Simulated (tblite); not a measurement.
# Run report: C$_{5}$H$_{12}$BFSi$_{2}$, frequency calculation

- system: C$_{5}$H$_{12}$BFSi$_{2}$
- method: GFN2-xTB harmonic vibrations, gas phase (tblite 0.8.0)

It belongs to a series of runs on one base structure; here: H on Si replaced by BMe2.

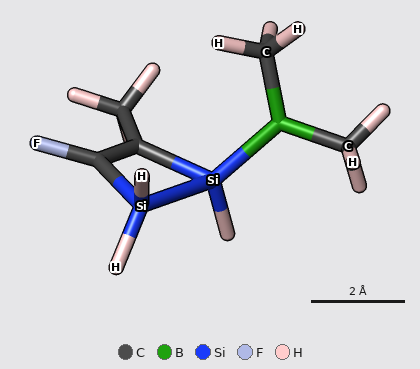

Fig. 1: The structure (stick view, seen at a tilt).

## Summary

```csv
quantity,value
outcome,converged
total energy,−711.8122 eV
zero-point energy,95.2380 kcal/mol
hardware,"1 CPU thread, shared host"
wall time,1.9 s
peak memory,0.18 GiB
```

## The input
```
{"job": {"kind": "ir", "xc": "GFN2-xTB", "basis": "xTB"}, "charge": 0, "multiplicity": 1}
C     -1.721000    -0.582609     1.267027
B     -1.564283    -0.172817    -0.246214
C     -2.856622    -0.063191    -1.142060
Si     0.185430     0.290394    -0.969632
Si     1.231382     2.311959    -0.320498
C      2.263977     0.905186     0.416437
F      3.381983     0.999968     1.192827
C      1.714172    -0.256994     0.048603
C      2.188035    -1.624476     0.396157
H     -0.941289    -0.182184     1.912839
H     -2.687345    -0.326480     1.698874
H     -1.639706    -1.669995     1.336476
H     -2.688609    -0.307113    -2.189653
H     -3.695982    -0.658025    -0.785762
H     -3.192492     0.976053    -1.127354
H      0.444506    -0.053479    -2.389336
H      0.663767     3.204576     0.698624
H      2.001184     3.164487    -1.232092
H      2.442335    -2.172411    -0.511735
H      1.396923    -2.177214     0.904165
H      3.064713    -1.588690     1.041835
```

The first line tells a small driver script what to run in tblite; the rest is the geometry in Å.

Launch command:
```bash
OMP_NUM_THREADS=1 python <driver script> task.json out
```

## Output
```
mode    cm-1     km/mol
  1      29.8      0.11
  2      50.0      1.81
  3      59.1      0.28
  4      67.6      0.68
  5     105.2      1.58
  6     113.3      0.44
  7     122.1      0.00
  8     202.3      0.15
  9     227.8      2.37
 10     250.1      1.25
 11     289.6      3.56
 12     307.0      7.01
 13     314.0      4.25
 14     341.5      5.20
 15     377.3      0.84
 16     394.4      4.92
 17     435.3     23.79
 18     500.4    157.32
 19     518.5     22.64
 20     529.0     15.83
 21     577.1      4.74
 22     597.8    167.34
 23     660.3    281.06
 24     694.7      4.00
 25     764.5      2.30
 26     808.2    186.64
 27     820.9    165.65
 28     850.7      3.13
 29     871.8      2.15
 30    1013.7      2.74
 31    1022.5     20.53
 32    1090.9    134.40
 33    1105.8    148.07
 34    1124.7     82.37
 35    1182.7     28.57
 36    1384.3     43.42
 37    1390.4     17.64
 38    1394.4      3.68
 39    1475.2      6.22
 40    1479.6      3.26
 41    1481.4      2.40
 42    1482.8      4.47
 43    1494.0      1.19
 44    1500.0      1.68
 45    1627.8     82.71
 46    2067.1    338.89
 47    2183.2    479.19
 48    2211.6    242.65
 49    2974.6      4.45
 50    2978.5     27.04
 51    2984.1     27.36
 52    2998.5     20.24
 53    3013.3     31.59
 54    3013.8      8.28
 55    3018.9     70.15
 56    3021.4     11.02
 57    3024.3     24.97
```

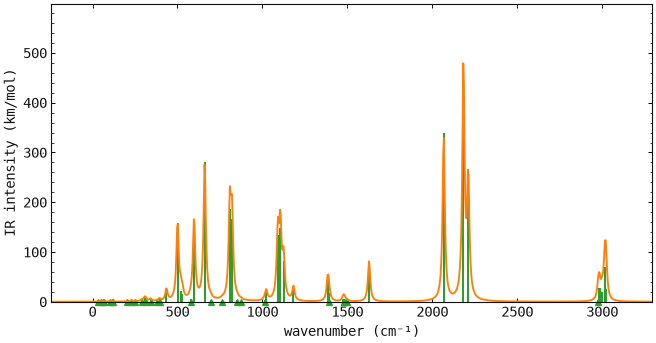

Fig. 2: Harmonic infrared spectrum, unscaled: sticks (degenerate modes added up, dark ones marked on the axis) with a Lorentzian envelope of 16 cm⁻¹ full width, scaled to the tallest stick. 57 modes from 30 to 3024 cm⁻¹, none imaginary. The strongest line is at 2183 cm⁻¹ (479 km/mol).

Hardware: one thread of Arm Neoverse N1. The machine was shared with other jobs.
